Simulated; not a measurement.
# TbZr3H: from a guess to a relaxed structure, part 2 of 3

Aim: relax a trial structure of TbZr3H and see where it ends.

DFT PBE, scalar-relativistic, plane waves, PAW; 4f electrons in the core of a trivalent norm-conserving potential.

## (3) Coarse relaxation

File input.yaml:

```yaml
crystal:
  lattice:
    - [4.71222883, 0.0, 0.0]
    - [0.0, 4.71222883, 0.0]
    - [0.0, 0.0, 4.71222883]
  atoms:
    - { symbol: Tb, position: [0.5, 0.5, 0.5] }
    - { symbol: Zr, position: [0.0, 0.5, 0.5] }
    - { symbol: Zr, position: [0.5, 0.0, 0.5] }
    - { symbol: Zr, position: [0.5, 0.5, 0.0] }
    - { symbol: H, position: [0.0, 0.0, 0.0] }
basis:
  ecutwfc: 690
kpoints:
  mp_grid: { grid: [4, 4, 4] }
hamiltonian:
  xc: pbe
  pseudopotentials:
    kind: paw
    paw: { Tb: "pseudopotentials/pbe/nc/lanthanide_3plus/Tb.nc.paw" }
scf:
  occupations: { method: gaussian, width: 0.1 }
  lower_state_search: "off"
output:
  forces: true
  stress: true
  eigenvalues: true
relax:
  adjacent_minimum: "off"
  f_tol: 0.04
  max_steps: 70
  cell: { stress_tol: 0.4 }
```

Started as:

```console
dft run input.yaml --threads 1 --pin off --max-ram 2560MiB --backend cpu --events-out ev --progress --plain --runs-dir out
```

The program printed:

```text
Warning: RAYON_NUM_THREADS=1 ignored (pool sized by the plan → 1); use --threads N
Tb: read from a norm-conserving record beside PAW files; such a site has no one-centre terms, and under a hybrid no exact exchange with its core (scaled_semilocal), whatever hamiltonian.pseudopotentials.frozen_core_exchange says
Engine: dft, aarch64-unknown-linux-gnu
Pseudopotentials: kind: paw
Pseudopotential: Tb, nc, valence charge 11, recommended cutoff 680.284656 eV (normal), <dir>
Pseudopotential: Zr, paw, valence charge 12, recommended cutoff 420 eV (normal), Zr.paw
Pseudopotential: H, paw, valence charge 1, recommended cutoff 420 eV (normal), H.paw
Functional definition: PBE
  parameter kappa = 0.804
  parameter beta = 0.06672455060314922
  exchange = pbe_x(kappa = kappa, mu = beta*pi^2/3)
  correlation = pbe_c(beta = beta)
Crystal: 5 atoms, lattice volume = 104.636 Å³
Basis set: ecut = 690 eV, 4337 PW (Γ), exchange–correlation on 90×90×90 points (8 copies of the dense FFT grid, shifted against one another)
Bands: 29, of which v1, the nominal top of the filled ones, is band 24 counted from 1 (23 counted from 0)
Symmetry: 48 space group operations
Space group: Pm-3m (ITA 221), of the structure as read, at distance tolerance 4.7e-5 Å
k-points: 10 of 64
Non-local potential: Tb, projectors of the file, l = 0: 2, l = 1: 2, l = 2: 2, l = 3: 1
Non-local potential: Zr, projectors of the file, l = 0: 3, l = 1: 2, l = 2: 2, l = 3: 2
Non-local potential: H, projectors of the file, l = 0: 2, l = 1: 1
PAW form: soft (Blöchl's): semilocal exchange-correlation on the pseudo side does not see the compensation charge
PAW one-centre angular grid: Zr, 590 points (default); XC on 64 Gauss nodes
PAW one-centre angular grid: H, 110 points (default); XC on 64 Gauss nodes
Initial density: superposition of atomic densities (chi_scale 0.1, normalization cell), built separately for each of the 2 bonded fragments (scf.initial_density.interfragment_charge_transfer: auto; true builds it for the cell as a whole; a typed value also counts as a typed key of the start: scf.initial_density.chi_scale says what that changes, if anything)
Initial wavefunctions: pseudopotential atomic-orbital guess
Functional: x = pbe(κ = 0.804, μ = 0.2195149727645171), c = pbe(β = 0.06672455060314922)
SCF iter   1: F=—  HF=-13722.816136 eV  |F-HF|=—  |Δ(HF+E_count)|=         —  Δρ=9.79e-2  dr2=3.09e1  ethr=3.10e-3  ⟨swp⟩=5.5  Hψ=1163  notcnv=0
preconditioner: auto → Kerker (q_TF=auto, 2.396 Å⁻¹)  [metal: Δε(μ)=0.051 eV  Ē_g=3.537 eV  σ=0.100 eV  W_gap=0.27  n_scr=26 (ndim 8)  ℏωp=14.5 eV  f_vac=0.000  D(μ)=4.86/eV (n_scr^D=32)]
SCF iter   2: F=—  HF=-13717.113480 eV  |F-HF|=—  |Δ(HF+E_count)|=    5.70e0  Δρ=4.69e-2  dr2=7.37e0  ethr=3.10e-3  ⟨swp⟩=3.9  Hψ=778  notcnv=0
preconditioner: auto → Resta (q_TF=auto, 2.396 Å⁻¹)  ε∞=24.1  [insulator: Δε(μ)=0.144 eV  Ē_g=3.022 eV  σ=0.100 eV  W_gap=0.61  n_scr=26 (ndim 8)  ℏωp=14.5 eV  f_vac=0.000  D(μ)=3.26/eV (n_scr^D=26)  ε∞_Penn≈24.1]
SCF iter   3: F=—  HF=-13715.507104 eV  |F-HF|=—  |Δ(HF+E_count)|=    1.61e0  Δρ=1.34e-2  dr2=1.83e-1  ethr=3.10e-3  ⟨swp⟩=4.2  Hψ=716  notcnv=0
SCF iter   4: F=—  HF=-13715.494066 eV  |F-HF|=—  |Δ(HF+E_count)|=   1.30e-2  Δρ=7.37e-3  dr2=1.61e-1  ethr=3.82e-4  ⟨swp⟩=2.4  Hψ=462  notcnv=0  defer=1
SCF iter   5: F=—  HF=-13715.469889 eV  |F-HF|=—  |Δ(HF+E_count)|=   2.42e-2  Δρ=1.70e-3  dr2=3.82e-3  ethr=3.35e-4  ⟨swp⟩=1.6  Hψ=298  notcnv=0  defer=1
SCF iter   6: F=—  HF=-13715.469751 eV  |F-HF|=—  |Δ(HF+E_count)|=   1.38e-4  Δρ=4.70e-4  dr2=3.77e-4  ethr=7.97e-6  ⟨swp⟩=2.0  Hψ=373  notcnv=0  defer=1
SCF iter   7: F=—  HF=-13715.469757 eV  |F-HF|=—  |Δ(HF+E_count)|=   5.59e-6  Δρ=1.47e-4  dr2=2.60e-5  ethr=7.86e-7  ⟨swp⟩=2.3  Hψ=367  notcnv=0  defer=1
SCF iter   8: F=—  HF=-13715.469692 eV  |F-HF|=—  |Δ(HF+E_count)|=   6.43e-5  Δρ=1.91e-5  dr2=4.40e-7  ethr=5.42e-8  ⟨swp⟩=1.9  Hψ=324  notcnv=0  defer=1
SCF iter   9: F=-13715.469692 eV  HF=-13715.469692 eV  |F-HF|=4.40e-9  |Δ(HF+E_count)|=   1.02e-7  Δρ=4.66e-6  dr2=2.40e-8  ethr=2.08e-10  ⟨swp⟩=7.9  Hψ=1474  notcnv=0
SCF 1 converged in 9 iterations: F = -13715.469692 eV  dr2 = 2.40e-8
relax step   1: F+E_penalty+E_count = -13715.46969242 eV  Δ(F+E_penalty+E_count) = +0.000e0 eV  max|allowed force component| = 1.547e-28 eV/Å  Δτ_max = 0.0000 Å  P = +23.136 GPa  Ω = 104.636 Å³  (9 SCF iters, dr2 threshold 1.00e-7 eV, accepted)
Crystal: 5 atoms, lattice volume = 120.697 Å³
Basis set: ecut = 690 eV, 4945 PW (Γ), exchange–correlation on 90×90×90 points (8 copies of the dense FFT grid, shifted against one another)
Initial density: handed on by an earlier stage of this run
Initial wavefunctions: those handed on with the density
SCF iter   1: F=—  HF=-13717.437716 eV  |F-HF|=—  |Δ(HF+E_count)|=         —  Δρ=2.55e-2  dr2=2.37e0  ethr=3.10e-3  ⟨swp⟩=8.4  Hψ=1376  notcnv=0
preconditioner: auto → Kerker (q_TF=auto, 2.340 Å⁻¹)  [metal: Δε(μ)=0.018 eV  Ē_g=2.385 eV  σ=0.100 eV  W_gap=0.10  n_scr=26 (ndim 8)  ℏωp=13.5 eV  f_vac=0.000  D(μ)=12.55/eV (n_scr^D=170)]
SCF iter   2: F=—  HF=-13717.131338 eV  |F-HF|=—  |Δ(HF+E_count)|=   3.06e-1  Δρ=9.16e-3  dr2=2.68e-1  ethr=3.10e-3  ⟨swp⟩=1.6  Hψ=376  notcnv=0
SCF iter   3: F=—  HF=-13717.090271 eV  |F-HF|=—  |Δ(HF+E_count)|=   4.11e-2  Δρ=4.31e-3  dr2=6.59e-2  ethr=5.58e-4  ⟨swp⟩=2.0  Hψ=325  notcnv=0
SCF iter   4: F=—  HF=-13717.077372 eV  |F-HF|=—  |Δ(HF+E_count)|=   1.29e-2  Δρ=1.36e-3  dr2=2.62e-3  ethr=1.37e-4  ⟨swp⟩=1.9  Hψ=390  notcnv=0
SCF iter   5: F=—  HF=-13717.077747 eV  |F-HF|=—  |Δ(HF+E_count)|=   3.75e-4  Δρ=3.85e-4  dr2=1.00e-4  ethr=5.46e-6  ⟨swp⟩=2.1  Hψ=419  notcnv=0
SCF iter   6: F=—  HF=-13717.077722 eV  |F-HF|=—  |Δ(HF+E_count)|=   2.53e-5  Δρ=1.08e-4  dr2=8.07e-6  ethr=2.09e-7  ⟨swp⟩=2.0  Hψ=483  notcnv=0
SCF iter   7: F=-13717.077728 eV  HF=-13717.077727 eV  |F-HF|=5.35e-8  |Δ(HF+E_count)|=   5.45e-6  Δρ=1.52e-5  dr2=2.95e-7  ethr=1.04e-9  ⟨swp⟩=5.9  Hψ=1441  notcnv=0
SCF 2 converged in 7 iterations: F = -13717.077728 eV  dr2 = 2.95e-7
relax step   2: F+E_penalty+E_count = -13717.07772750 eV  Δ(F+E_penalty+E_count) = -1.608e0 eV  max|allowed force component| = 2.298e-29 eV/Å  Δτ_max = 0.0000 Å  P = +10.035 GPa  Ω = 120.697 Å³  energy of the carried Pulay correction = -3.229e-4 eV  (7 SCF iters, dr2 threshold 5.00e-7 eV, accepted)
Crystal: 5 atoms, lattice volume = 136.710 Å³
Basis set: ecut = 690 eV, 5575 PW (Γ), exchange–correlation on 90×90×90 points (8 copies of the dense FFT grid, shifted against one another)
SCF iter   1: F=—  HF=-13717.930133 eV  |F-HF|=—  |Δ(HF+E_count)|=         —  Δρ=2.13e-2  dr2=1.94e0  ethr=3.10e-3  ⟨swp⟩=9.5  Hψ=1344  notcnv=0
preconditioner: auto → Kerker (q_TF=auto, 2.292 Å⁻¹)  [metal: Δε(μ)=0.003 eV  Ē_g=2.074 eV  σ=0.100 eV  W_gap=0.02  n_scr=26 (ndim 8)  ℏωp=12.7 eV  f_vac=0.000  D(μ)=16.02/eV (n_scr^D=250)]
SCF iter   2: F=—  HF=-13717.700539 eV  |F-HF|=—  |Δ(HF+E_count)|=   2.30e-1  Δρ=6.90e-3  dr2=1.20e-1  ethr=3.10e-3  ⟨swp⟩=1.5  Hψ=375  notcnv=0
SCF iter   3: F=—  HF=-13717.686875 eV  |F-HF|=—  |Δ(HF+E_count)|=   1.37e-2  Δρ=3.57e-3  dr2=4.09e-2  ethr=2.49e-4  ⟨swp⟩=2.0  Hψ=316  notcnv=0
SCF iter   4: F=—  HF=-13717.679322 eV  |F-HF|=—  |Δ(HF+E_count)|=   7.55e-3  Δρ=9.86e-4  dr2=2.79e-3  ethr=8.52e-5  ⟨swp⟩=2.0  Hψ=334  notcnv=0
SCF iter   5: F=—  HF=-13717.679428 eV  |F-HF|=—  |Δ(HF+E_count)|=   1.06e-4  Δρ=4.45e-4  dr2=3.11e-4  ethr=5.80e-6  ⟨swp⟩=2.1  Hψ=374  notcnv=0
SCF iter   6: F=—  HF=-13717.679410 eV  |F-HF|=—  |Δ(HF+E_count)|=   1.81e-5  Δρ=9.90e-5  dr2=2.82e-5  ethr=6.48e-7  ⟨swp⟩=2.0  Hψ=338  notcnv=0
SCF iter   7: F=-13717.679410 eV  HF=-13717.679410 eV  |F-HF|=1.02e-7  |Δ(HF+E_count)|=   2.58e-7  Δρ=2.24e-5  dr2=4.64e-7  ethr=1.04e-9  ⟨swp⟩=6.2  Hψ=1482  notcnv=0
SCF 3 converged in 7 iterations: F = -13717.679410 eV  dr2 = 4.64e-7
relax step   3: F+E_penalty+E_count = -13717.67940988 eV  Δ(F+E_penalty+E_count) = -6.017e-1 eV  max|allowed force component| = 9.565e-30 eV/Å  Δτ_max = 0.0000 Å  P = +2.852 GPa  Ω = 136.710 Å³  energy of the carried Pulay correction = -6.025e-4 eV  (7 SCF iters, dr2 threshold 5.00e-7 eV, accepted)
Crystal: 5 atoms, lattice volume = 144.298 Å³
Basis set: ecut = 690 eV, 6031 PW (Γ), exchange–correlation on 90×90×90 points (8 copies of the dense FFT grid, shifted against one another)
iter 1 solved again at ethr=7.88e-4 eV; its pass at ethr=3.10e-3 eV (dr2=3.78e-1 eV) is discarded
SCF iter   1: F=—  HF=-13717.810375 eV  |F-HF|=—  |Δ(HF+E_count)|=         —  Δρ=9.17e-3  dr2=3.83e-1  ethr=7.88e-4  ⟨swp⟩=1.2  Hψ=1626  notcnv=0
preconditioner: auto → Kerker (q_TF=auto, 2.271 Å⁻¹)  [metal: Δε(μ)=0.033 eV  Ē_g=1.930 eV  σ=0.100 eV  W_gap=0.18  n_scr=26 (ndim 8)  ℏωp=12.4 eV  f_vac=0.000  D(μ)=20.57/eV (n_scr^D=304)]
SCF iter   2: F=—  HF=-13717.764985 eV  |F-HF|=—  |Δ(HF+E_count)|=   4.54e-2  Δρ=2.75e-3  dr2=2.24e-2  ethr=7.88e-4  ⟨swp⟩=1.4  Hψ=296  notcnv=0
SCF iter   3: F=—  HF=-13717.762827 eV  |F-HF|=—  |Δ(HF+E_count)|=   2.16e-3  Δρ=1.43e-3  dr2=6.34e-3  ethr=4.67e-5  ⟨swp⟩=2.0  Hψ=334  notcnv=0
SCF iter   4: F=—  HF=-13717.761688 eV  |F-HF|=—  |Δ(HF+E_count)|=   1.14e-3  Δρ=4.17e-4  dr2=7.90e-4  ethr=1.32e-5  ⟨swp⟩=1.8  Hψ=324  notcnv=0
SCF iter   5: F=—  HF=-13717.761627 eV  |F-HF|=—  |Δ(HF+E_count)|=   6.17e-5  Δρ=2.08e-4  dr2=6.86e-5  ethr=1.65e-6  ⟨swp⟩=2.0  Hψ=355  notcnv=0
SCF iter   6: F=—  HF=-13717.761588 eV  |F-HF|=—  |Δ(HF+E_count)|=   3.88e-5  Δρ=5.56e-5  dr2=1.36e-5  ethr=1.43e-7  ⟨swp⟩=2.1  Hψ=372  notcnv=0
SCF iter   7: F=-13717.761586 eV  HF=-13717.761586 eV  |F-HF|=2.31e-8  |Δ(HF+E_count)|=   1.33e-6  Δρ=1.10e-5  dr2=1.22e-7  ethr=1.04e-9  ⟨swp⟩=5.7  Hψ=1383  notcnv=0
SCF 4 converged in 7 iterations: F = -13717.761586 eV  dr2 = 1.22e-7
relax step   4: F+E_penalty+E_count = -13717.76158644 eV  Δ(F+E_penalty+E_count) = -8.218e-2 eV  max|allowed force component| = 1.009e-28 eV/Å  Δτ_max = 0.0000 Å  P = +0.685 GPa  Ω = 144.298 Å³  energy of the carried Pulay correction = -7.227e-4 eV  (7 SCF iters, dr2 threshold 5.00e-7 eV, accepted)
Crystal: 5 atoms, lattice volume = 147.212 Å³
iter 1 solved again at ethr=9.88e-5 eV; its pass at ethr=3.10e-3 eV (dr2=4.74e-2 eV) is discarded
SCF iter   1: F=—  HF=-13717.773969 eV  |F-HF|=—  |Δ(HF+E_count)|=         —  Δρ=3.28e-3  dr2=5.02e-2  ethr=9.88e-5  ⟨swp⟩=1.0  Hψ=1463  notcnv=0
preconditioner: auto → Kerker (q_TF=auto, 2.263 Å⁻¹)  [metal: Δε(μ)=0.037 eV  Ē_g=1.919 eV  σ=0.100 eV  W_gap=0.21  n_scr=26 (ndim 8)  ℏωp=12.2 eV  f_vac=0.000  D(μ)=19.53/eV (n_scr^D=256)]
SCF iter   2: F=—  HF=-13717.767755 eV  |F-HF|=—  |Δ(HF+E_count)|=   6.21e-3  Δρ=9.43e-4  dr2=3.70e-3  ethr=9.88e-5  ⟨swp⟩=1.5  Hψ=297  notcnv=0
SCF iter   3: F=—  HF=-13717.767286 eV  |F-HF|=—  |Δ(HF+E_count)|=   4.69e-4  Δρ=4.92e-4  dr2=7.50e-4  ethr=7.72e-6  ⟨swp⟩=2.0  Hψ=325  notcnv=0
SCF iter   4: F=—  HF=-13717.767160 eV  |F-HF|=—  |Δ(HF+E_count)|=   1.26e-4  Δρ=1.41e-4  dr2=7.90e-5  ethr=1.56e-6  ⟨swp⟩=1.9  Hψ=314  notcnv=0
SCF iter   5: F=—  HF=-13717.767092 eV  |F-HF|=—  |Δ(HF+E_count)|=   6.84e-5  Δρ=6.47e-5  dr2=7.16e-6  ethr=1.65e-7  ⟨swp⟩=2.0  Hψ=347  notcnv=0
SCF iter   6: F=-13717.767093 eV  HF=-13717.767093 eV  |F-HF|=1.03e-7  |Δ(HF+E_count)|=   1.50e-6  Δρ=1.18e-5  dr2=3.60e-7  ethr=1.04e-9  ⟨swp⟩=5.6  Hψ=1387  notcnv=0
SCF 5 converged in 6 iterations: F = -13717.767093 eV  dr2 = 3.60e-7
relax step   5: F+E_penalty+E_count = -13717.76709310 eV  Δ(F+E_penalty+E_count) = -5.507e-3 eV  max|allowed force component| = 2.288e-29 eV/Å  Δτ_max = 0.0000 Å  P = -0.069 GPa  Ω = 147.212 Å³  energy of the carried Pulay correction = -7.670e-4 eV  (6 SCF iters, dr2 threshold 5.00e-7 eV, accepted)
Basis set: ecut = 690 eV, 6031 PW (Γ), exchange–correlation on 96×96×96 points (8 copies of the dense FFT grid, shifted against one another)
Initial wavefunctions: pseudopotential atomic-orbital guess (no wavefunctions were taken with the density)
iter 1 solved again at ethr=1.43e-7 eV; its pass at ethr=3.10e-3 eV (dr2=6.87e-5 eV) is discarded
SCF iter   1: F=—  HF=-13717.786028 eV  |F-HF|=—  |Δ(HF+E_count)|=         —  Δρ=6.11e-4  dr2=5.22e-5  ethr=1.43e-7  ⟨swp⟩=4.4  Hψ=2227  notcnv=0
preconditioner: auto → Kerker (q_TF=auto, 2.263 Å⁻¹)  [metal: Δε(μ)=0.017 eV  Ē_g=1.917 eV  σ=0.100 eV  W_gap=0.09  n_scr=26 (ndim 8)  ℏωp=12.2 eV  f_vac=0.000  D(μ)=18.52/eV (n_scr^D=256)]
SCF iter   2: F=—  HF=-13717.786130 eV  |F-HF|=—  |Δ(HF+E_count)|=   1.02e-4  Δρ=3.17e-4  dr2=1.26e-5  ethr=1.09e-7  ⟨swp⟩=2.0  Hψ=321  notcnv=0
SCF iter   3: F=—  HF=-13717.786160 eV  |F-HF|=—  |Δ(HF+E_count)|=   3.01e-5  Δρ=2.21e-5  dr2=4.13e-7  ethr=2.62e-8  ⟨swp⟩=2.0  Hψ=459  notcnv=0
SCF iter   4: F=—  HF=-13717.786092 eV  |F-HF|=—  |Δ(HF+E_count)|=   6.89e-5  Δρ=4.29e-6  dr2=8.23e-9  ethr=8.61e-10  ⟨swp⟩=2.4  Hψ=442  notcnv=0
iter 5 did not close the SCF: its close was put off for the readings that it lacked (scf_convergence_deferred on its scf_iter line)
SCF iter   5: F=-13717.786092 eV  HF=-13717.786092 eV  |F-HF|=4.04e-10  |Δ(HF+E_count)|=   1.19e-8  Δρ=7.51e-7  dr2=7.65e-10  ethr=1.72e-11  ⟨swp⟩=2.5  Hψ=516  notcnv=0
SCF iter   6: F=-13717.786092 eV  HF=-13717.786092 eV  |F-HF|=2.18e-11  |Δ(HF+E_count)|=  4.40e-10  Δρ=2.16e-7  dr2=7.15e-11  ethr=1.59e-12  ⟨swp⟩=3.2  Hψ=1050  notcnv=0
SCF 6 converged in 6 iterations: F = -13717.786092 eV  dr2 = 7.15e-11
relax step   6: F+E_penalty+E_count = -13717.78609157 eV  Δ(F+E_penalty+E_count) = -1.900e-2 eV  max|allowed force component| = 1.569e-29 eV/Å  Δτ_max = 0.0000 Å  P = +0.139 GPa  Ω = 147.212 Å³  stress off target by 1.39e-1 GPa  SCF on the basis re-selected at this cell (its energy is not comparable with the rows above)  (6 SCF iters)
basis re-selected at this cell: Δ(F+E_penalty+E_count) = -1.900e-2 eV, ΔP = +0.207 GPa vs the last step (what re-selecting the basis moved, of the pressure what is left beyond the Pulay correction that the steps carried, after the strain that the cell walked since its last selection, with what the two solves' SCF thresholds leave and, on support functions, any second-order correction that the steps lacked; it is no measure of the basis error at this ecutwfc). The dense FFT grid was sized anew with the basis: this SCF ran on 48×48×48 points, the steps before it on 45×45×45, so part of this shift can come from that change (see relax.cell in the input reference). This SCF's stress stands 1.39e-1 GPa from its target on what of the cell is left free (relax.cell.stress_tol is 4.00e-1 GPa) and its largest allowed force component is 1.57e-29 eV/Å (relax.f_tol is 4.00e-2 eV/Å): within both
SCF converged after 6 iterations
Free energy (F): -13717.786092 eV
Harris-Foulkes:  -13717.786092 eV  (|F-HF|=2.18e-11)
Internal energy: -13717.693423 eV  (E = F + TS)
E sigma→0 (E₀):  -13717.739757 eV
Entropy (-TS):   -0.092668 eV (-18.534 meV/atom)
Fermi energy:    7.704009 eV
--- Per-component energies (eV) ---
  E_band       = -661.356646
  E_kinetic    = 1295.633297
  E_local      = -4046.322322  (includes V_loc(G=0)·N_el)
  E_nonlocal   = 279.294942
  E_hartree    = 1414.647508
  E_xc         = -782.746386
  E_vxc        = -776.043206  (∫ρ·V_xc dr)
  E_paw        = -8863.745823  (= ΣΔE_a)
  E_vpaw       = -243.214469  (= ΣTr[D̂ρ^β])
  E_aug_tail   = -0.000007  (compensation charges beyond the density's cutoff)
  E_ewald      = -3014.454635
  E_smearing   = -0.092668  (= −TS)
  E_closure    = -0.000000  (closes the sum)
  Σ components = -13717.786092   (vs F -13717.786092, Δ=0.00e0)
--- Forces (eV/Å), atoms counted from 1 ---
  atom   1  Tb     0.00000000    -0.00000000    -0.00000000
  atom   2  Zr    -0.00000000     0.00000000    -0.00000000
  atom   3  Zr     0.00000000     0.00000000     0.00000000
  atom   4  Zr     0.00000000    -0.00000000     0.00000000
  atom   5  H     -0.00000000    -0.00000000    -0.00000000
  max |Σ_I F_I| component: 2.67e-29 eV/Å
--- Stress (GPa, compression-positive) ---
        0.138600      -0.000000      -0.000000
       -0.000000       0.138600      -0.000000
       -0.000000      -0.000000       0.138600
  P = ⅓ Tr σ = 0.1386 GPa (1.386 kbar)
--- Band table (eV; the first three rows and the last of 10) ---
  k-point 0: bands = ["-41.8552", "-41.8136", "-41.8136", "-36.3579", "-20.1260", "-20.1260", "-20.1260", "-19.8804", "-19.8804", "-19.8804", "-19.8422", "-19.8422", "-19.8422", "-13.0911", "-13.0911", "-13.0911", "3.4713", "5.2257", "5.2257", "5.2257", "6.1588", "6.1588", "6.2349", "7.1660", "7.1660", "8.5554", "9.1560", "9.1560", "9.1560"]
  k-point 1: bands = ["-41.8492", "-41.8167", "-41.8136", "-36.3677", "-20.1121", "-20.1121", "-20.0087", "-19.8847", "-19.8847", "-19.8810", "-19.8514", "-19.8514", "-19.8328", "-13.3627", "-13.0980", "-13.0980", "3.8724", "5.2787", "5.5870", "5.5870", "5.8723", "6.2850", "6.9254", "7.2993", "7.3900", "8.5226", "8.7361", "8.7361", "8.9835"]
  k-point 2: bands = ["-41.8414", "-41.8216", "-41.8135", "-36.3775", "-20.0964", "-20.0964", "-19.9130", "-19.8928", "-19.8928", "-19.8816", "-19.8586", "-19.8586", "-19.7936", "-13.6365", "-13.1049", "-13.1049", "4.8380", "4.8544", "5.3350", "6.1105", "6.1105", "6.3927", "7.1059", "7.8460", "8.0221", "8.0782", "8.0782", "8.4834", "8.8146"]
  k-point 9: bands = ["-41.8216", "-41.8216", "-41.8216", "-36.4171", "-19.9543", "-19.9543", "-19.9543", "-19.8329", "-19.8329", "-19.8329", "-19.8075", "-19.7862", "-19.7862", "-13.6697", "-13.6697", "-13.6697", "5.2468", "6.5922", "6.5922", "6.5922", "7.5823", "7.5823", "7.5823", "7.9330", "7.9330", "7.9330", "8.7290", "8.9029", "9.6305"]
--- Relaxed structure (5 steps of the walk, 5 accepted, 1 SCFs on fresh bases) ---
  F+E_penalty+E_count = -13717.78609157 eV   max|allowed force component| = 1.569e-29 eV/Å   (the final SCF, on the basis selected at the relaxed cell)
  cell:  # Å, volume = 147.2118 Å³
    - [5.280165860872158, 1.6370404527291505e-33, -3.7234645591486564e-33]
    - [1.6370404527291505e-33, 5.280165860872158, 7.7037197775489426e-34]
    - [-3.209883240645393e-33, 5.135813185032629e-34, 5.280165860872158]
  atoms:
    - { symbol: Tb, position: [0.5, 0.5, 0.5] }
    - { symbol: Zr, position: [3.256047709859689e-34, 0.5, 0.5] }
    - { symbol: Zr, position: [0.5, -5.99439745750072e-34, 0.5] }
    - { symbol: Zr, position: [0.5, 0.5, -3.7873693026892892e-34] }
    - { symbol: H, position: [6.593837203260543e-34, -2.997198728741398e-34, 4.359561787285826e-35] }
```

Wall time 30 s (1 thread of Arm Neoverse V1, shared host); peak memory 0.46 GiB.

Relaxation path:

| step | energy from step 1 (eV/cell) | largest force component (eV/Å) | pressure (GPa) | volume (Å³) |
| --- | --- | --- | --- | --- |
| 1 | 0.0000 | 0.0000 | 23.14 | 104.64 |
| 2 | -1.6080 | 0.0000 | 10.03 | 120.70 |
| 3 | -2.2097 | 0.0000 | 2.85 | 136.71 |
| 4 | -2.2919 | 0.0000 | 0.68 | 144.30 |
| 5 | -2.2974 | 0.0000 | -0.07 | 147.21 |
| 6 | -2.3164 | 0.0000 | 0.14 | 147.21 |

Step 1 is the start. Step 6 repeats the geometry before it on a plane-wave basis chosen anew for that cell, so its energy need not be comparable with the rows above.

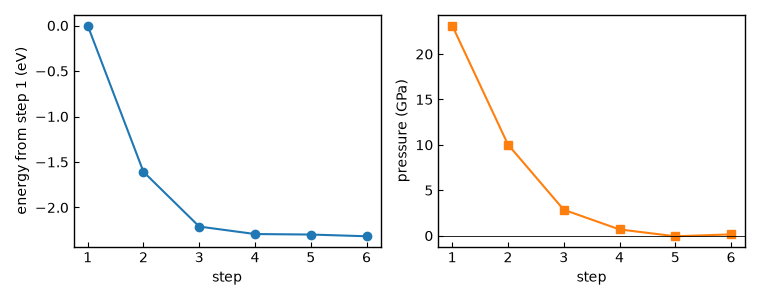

Energy and pressure along the relaxation.

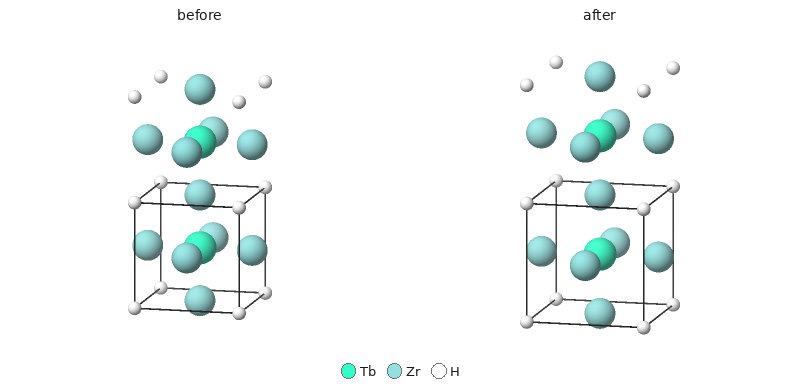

The structure before (left) and after (right) the relaxation, drawn at the same scale.

|  | before | after | change |
| --- | --- | --- | --- |
| a (Å) | 4.712 | 5.280 | +12.1 % |
| b (Å) | 4.712 | 5.280 | +12.1 % |
| c (Å) | 4.712 | 5.280 | +12.1 % |
| volume (Å³/atom) | 20.93 | 29.44 | +40.7 % |
| shortest distance (Å) | 2.356 | 2.640 | +12.1 % |
| space group (0.01 Å) | Pm-3m | Pm-3m | same |

Forces and stress were held to the start's 48 operations: a distortion of lower symmetry was not tested.

[end of part 2 of 3]
